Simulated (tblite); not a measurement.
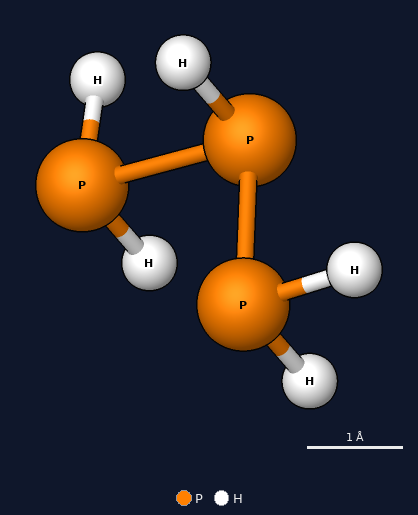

The structure (ball-and-stick view, seen at a tilt). Bond lengths as drawn: H–P 1.39 to 1.40 Å and P–P 2.17 Å.

## P$_{3}$H$_{5}$: relaxed scan

P$_{3}$H$_{5}$ (triphosphine), SMILES PPP, computed with GFN2-xTB relaxed scan under a harmonic restraint, gas phase (tblite 0.8.0).

### The input
```
{"job": {"xc": "GFN2-xTB", "basis": "xTB", "coordinate": [["t", [5, 0, 2, 1], 0.3333333333333333], ["t", [0, 2, 5, 1], 0.3333333333333333], ["t", [2, 5, 0, 1], 0.3333333333333333]], "kind": "drive"}, "charge": 0, "multiplicity": 1}
P      1.723178     0.250659     0.062722
P     -0.178357    -0.728156     0.422296
P     -1.448813     0.961931    -0.060088
H      2.450224    -0.904450     0.339122
H      1.700065    -0.030027    -1.304203
H     -0.168207    -0.446098     1.792252
H     -1.451905     0.672287    -1.425331
H     -2.617128     0.233268     0.148665
```

The first line tells a small driver script what to run in tblite; the rest is the geometry in Å.

Machine: 1 CPU thread, shared host.

Launch command:
```bash
OMP_NUM_THREADS=1 python <driver script> task.json out
```

### The program's output
```
point  coordinate     E/eV
  0    -42.600     -274.95407
  1    -31.500     -274.53051
  2    -18.300     -273.95150
  3      0.000     -273.82365
  4     16.200     -274.03917
  5     29.900     -274.44347
  6     41.400     -274.76498
  7     50.800     -274.85769
```

### Results in brief

```tsv
quantity	value
outcome	converged
wall time	2.5 s
peak memory	0.18 GiB
```

Hardware used: one thread of Intel Xeon at 2.5 GHz. The machine was shared with other jobs.
